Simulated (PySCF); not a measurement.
Run report: W, atomic calculation

- system: W, configuration 1s2 2s2 2p6 3s2 3p6 3d10 4s2 4p6 4d10 4f14 5s2 5p6 5d6, multiplicity 5.
- method: unrestricted CAM-B3LYP, aug-cc-pwCVTZ-PP with ECP60, scalar-relativistic core potential (PySCF)

**The input**
```python
from pyscf import gto, scf, dft, mp, cc
mol = gto.M(atom="W 0 0 0", charge=0, spin=4, symmetry="D2h",
            basis="aug-cc-pwCVTZ-PP",
            ecp="aug-cc-pwCVTZ-PP")
mf = dft.UKS(mol, xc="CAMB3LYP")
mf.irrep_nelec = {'Ag': (3, 1), 'B1g': (1, 1), 'B2g': (1, 0), 'B3g': (1, 0), 'B1u': (1, 1), 'B2u': (1, 1), 'B3u': (1, 1)}
mf.kernel()
```

The script is an equivalent of what the driver set up; the driver started from orbitals of its own, so the log can be shorter than this script's would be, and it computed the properties (radii, ⟨L²⟩, response) afterwards. It held the occupations shell by shell, which the script's counts by irreducible representation don't always enforce.

Hardware: 1 CPU thread, shared host.

**Output (extracts)**
```
damping factor = 0
level_shift factor = 0
DIIS = <class 'pyscf.scf.diis.CDIIS'>
diis_start_cycle = 1
diis_space = 10
diis_damp = 0
SCF conv_tol = 1e-09
SCF conv_tol_grad = None
number electrons alpha = 9  beta = 5
XC functionals = CAMB3LYP
    T. Yanai, D. P. Tew, and N. C. Handy.,  Chem. Phys. Lett. 393, 51 (2004)
cycle= 1 E= -67.0929850662627  delta_E= -0.00937  |g|= 0.0276  |ddm|= 0.188
cycle= 2 E= -67.0983693503194  delta_E= -0.00538  |g|= 0.025  |ddm|= 0.15
cycle= 3 E= -67.1033339191503  delta_E= -0.00496  |g|= 0.0271  |ddm|= 0.118
cycle= 4 E= -67.0977251457238  delta_E= 0.00561  |g|= 0.0221  |ddm|= 0.138
cycle= 5 E= -67.0906281199894  delta_E= 0.0071  |g|= 0.028  |ddm|= 0.287
cycle= 6 E= -67.0905628632461  delta_E= 6.53e-05  |g|= 0.0188  |ddm|= 0.046
cycle= 7 E= -67.0907412290875  delta_E= -0.000178  |g|= 0.00203  |ddm|= 0.118
cycle= 8 E= -67.0907118512146  delta_E= 2.94e-05  |g|= 0.00381  |ddm|= 0.0252
cycle= 9 E= -67.0907191520347  delta_E= -7.3e-06  |g|= 0.000217  |ddm|= 0.00958
cycle= 10 E= -67.0907189370794  delta_E= 2.15e-07  |g|= 0.000131  |ddm|= 0.00225
cycle= 11 E= -67.0907189475242  delta_E= -1.04e-08  |g|= 5.72e-06  |ddm|= 0.000325
cycle= 12 E= -67.0907189475757  delta_E= -5.15e-11  |g|= 3.97e-06  |ddm|= 2.72e-05
converged SCF energy = -67.0907189475757  <S^2> = 6.0147709  2S+1 = 5.0059049
```

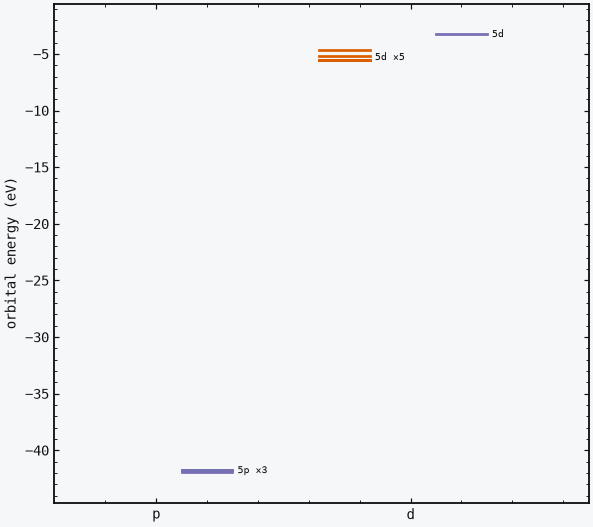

**Figure 1.** Orbital energies of the mean field, from the top down to −41.9 eV, by angular momentum, α spin at the left of each column and β at the right; ×n counts the orbitals under one label. The highest filled orbital is 5d β at −3.27 eV, the lowest empty one s α at −2.75 eV.

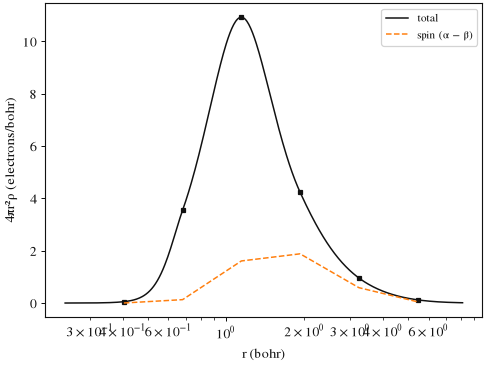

**Figure 2.** Spherically averaged radial density 4πr²ρ of the mean field (valence electrons alone, under a core potential) and its spin part; markers are the stored points, which are sparse, and the line is a monotone interpolation between them. The largest stored value is 10.9 electrons/bohr at r = 1.1 bohr. Root-mean-square radii of the shells: 5s 1.15, 5p 1.36, 5d 2.58 bohr.

**Summary**

```tsv
quantity	value
outcome	converged
total energy (valence electrons, under a core potential)	−67.090719 hartree
⟨S²⟩	6.015
⟨L²⟩	6.25
SCF iterations	12
CPU time	4.3 min (integrals apart)
```

**Remarks**

This is not the ground configuration of the species. Caveats: unstable response matrix: no polarizability.
